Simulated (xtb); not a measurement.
# C2H10SSi2 (SMILES [SiH3]C([SiH3])CS): GFN0-xTB

Aim: the electronic atomisation energy of C2H10SSi2 at GFN0-xTB, from 5 runs. 

The results are computed with xtb 6.7.1.

7 further runs of the same task are left out: 7 set aside as unsound or not needed.

### Step 1. The system as given

C2H10SSi2: 15 atoms, total charge 0, spin state singlet. As SMILES, `[SiH3]C([SiH3])CS`. The coordinates come from a GFN2-xTB relaxation. This is one conformer, not always the lowest.

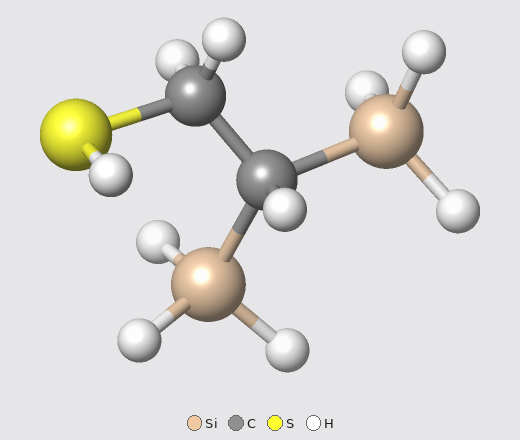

The structure, seen from a chosen angle (silicon light orange, carbon grey, sulfur yellow, hydrogen white).

### Step 2. Energy and forces at GFN0-xTB

Contents of detailed.inp:

```
$chrg 0
$spin 0
$end
```

Contents of coord:

```
$coord
     -3.127893578742     -1.063292198543      0.556902288927  si
      0.246136827733      0.238086594442      0.606280832564  c
      2.778426526515     -2.292275583694      1.041484759065  si
      0.802566685129      1.746862829604     -1.760733419359  c
     -1.581568485483      4.159759631832     -2.441752920151  s
     -4.960247618224      0.934280596015      1.099650529181  h
     -3.602989623734     -2.166665488190     -1.929504859549  h
     -3.313578067748     -2.999184332394      2.525789040914  h
      0.383633300560      1.523175948232      2.226267450160  h
      5.270880798590     -1.079695021305      1.046416944250  h
      2.653855780379     -4.092749943453     -1.052842013074  h
      2.370094505506     -3.565573046466      3.457102766913  h
      2.627645279031      2.704783899438     -1.671481654493  h
      0.778189218121      0.545941877404     -3.434426053417  h
     -1.325189342155      5.406544237077     -0.269134794669  h
$end
```

Run with:

```sh
$ xtb coord --grad -I detailed.inp --gfn 0 | tee out.txt
```

The log of the run:

```text
* xtb version 6.7.1
[...]
          :  # basis functions                  58          :
[...]
          :  # electrons                        32          :
[...]
 Zeroth order Hamiltonian       ...        0 min,  0.000 sec (  9.019%)
[...]
         ::                     SUMMARY                     ::
         :::::::::::::::::::::::::::::::::::::::::::::::::::::
         :: total energy             -16.734010999296 Eh    ::
         :: gradient norm              0.017079678139 Eh/a0 ::
         :: HOMO-LUMO gap              4.333717458181 eV    ::
         ::.................................................::
         :: H0 energy                -16.824508919266 Eh    ::
         :: repulsion energy           0.172211190090 Eh    ::
         :: electrostat energy        -0.076593445131 Eh    ::
         :: -> Gsolv                   0.000000000000 Eh    ::
         ::    -> Gsasa                0.000000000000 Eh    ::
         ::    -> Gshift               0.000000000000 Eh    ::
         :: dispersion energy         -0.005119824989 Eh    ::
         :: short-range corr.          0.000000000000 Eh    ::
         :: add. restraining           0.000000000000 Eh    ::
         :: total charge               0.000000000000 e     ::
         :::::::::::::::::::::::::::::::::::::::::::::::::::::
[...]
        16        2.0000           -0.4027462             -10.9593 (HOMO)
        17                         -0.2434850              -6.6256 (LUMO)
[...]
     #   Z          covCN         q      C6AA      α(0)
     1  14 si       3.713     0.507   137.090    21.638
     2   6 c        3.669    -0.471    35.171     8.598
     3  14 si       3.706     0.502   137.289    21.656
     4   6 c        3.841    -0.097    24.990     7.199
     5  16 s        1.930    -0.103   142.734    20.143
     6   1 h        0.918    -0.104     5.724     3.742
     7   1 h        0.919    -0.105     5.759     3.753
     8   1 h        0.918    -0.117     6.196     3.893
     9   1 h        0.924     0.128     1.550     1.947
    10   1 h        0.917    -0.109     5.901     3.799
    11   1 h        0.918    -0.112     6.018     3.837
    12   1 h        0.919    -0.115     6.138     3.875
    13   1 h        0.924     0.069     2.098     2.265
    14   1 h        0.925     0.071     2.071     2.251
[...]
          | TOTAL ENERGY              -16.734010999296 Eh   |
          | GRADIENT NORM               0.017079678139 Eh/α |
          | HOMO-LUMO GAP               4.333717458181 eV   |
           -------------------------------------------------
[...]
```

Standard error:

```text
normal termination of xtb
```

Run time: 0.033 s. Hardware: 1 thread of Intel Xeon Platinum 8488C (Sapphire Rapids), shared host.

### Step 3. The C atom: the energy at GFN0-xTB

Contents of start.xyz:

```xyz
1

C      0.00000     0.00000     0.00000
```

Run the same way, it converges to -1.87986 Eh (log not shown).

### Step 4. The H atom: the energy at GFN0-xTB

Contents of start.xyz:

```xyz
1

H      0.00000     0.00000     0.00000
```

Run the same way, it converges to -0.43814 Eh (log not shown).

### Step 5. The S atom: the energy at GFN0-xTB

Contents of mol.xyz:

```xyz
1

S      0.00000     0.00000     0.00000
```

Run the same way, it converges to -3.12779 Eh (log not shown).

### Step 6. The Si atom: the energy at GFN0-xTB

Contents of struc.xyz:

```xyz
1

Si     0.00000     0.00000     0.00000
```

Run the same way, it converges to -1.64860 Eh (log not shown).

### Step 7. Summary of results

At GFN0-xTB:

| quantity | value |
| --- | --- |
| molecule: total energy | -16.73401 Eh |
| molecule: dipole moment | 1.75 D |
| molecule: HOMO energy | -10.96 eV |
| molecule: LUMO energy | -6.63 eV |
| molecule: HOMO–LUMO gap | 4.33 eV |
| molecule: dispersion energy | -13.44 kJ/mol |
| molecule: largest force on an atom | 0.432 eV/Å |
| molecule: mean polarisability (D4 model) | 110.9 bohr³ |
| C atom: total energy | -1.87986 Eh |
| C atom: dipole moment | 0.00 D |
| C atom: HOMO energy (partly filled) | -9.80 eV |
| C atom: LUMO energy | -9.80 eV |
| C atom: mean polarisability (D4 model) | 12.3 bohr³ |
| H atom: total energy | -0.43814 Eh |
| H atom: dipole moment | 0.00 D |
| H atom: HOMO energy (partly filled) | -11.92 eV |
| H atom: mean polarisability (D4 model) | 5.0 bohr³ |
| S atom: total energy | -3.12779 Eh |
| S atom: dipole moment | 0.00 D |
| S atom: HOMO energy (partly filled) | -11.19 eV |
| S atom: LUMO energy | -0.84 eV |
| S atom: mean polarisability (D4 model) | 19.6 bohr³ |
| Si atom: total energy | -1.64860 Eh |
| Si atom: dipole moment | 0.00 D |
| Si atom: HOMO energy (partly filled) | -8.28 eV |
| Si atom: LUMO energy | -8.28 eV |
| electronic atomisation energy | 58.992 eV |

**Reading.** The method runs without spin polarisation, so open shells lack the exchange term that lowers high spin: such energies come out too high. The largest force (molecule) is 0.43 eV/Å: the shape isn't a stationary point for this species at this level. Taking the molecule apart into free atoms costs 58.99 eV (5692 kJ/mol), before zero-point energy and without spin-orbit coupling. Tight-binding and semi-empirical models aren't fitted to free atoms, so this value can be far from the true one.
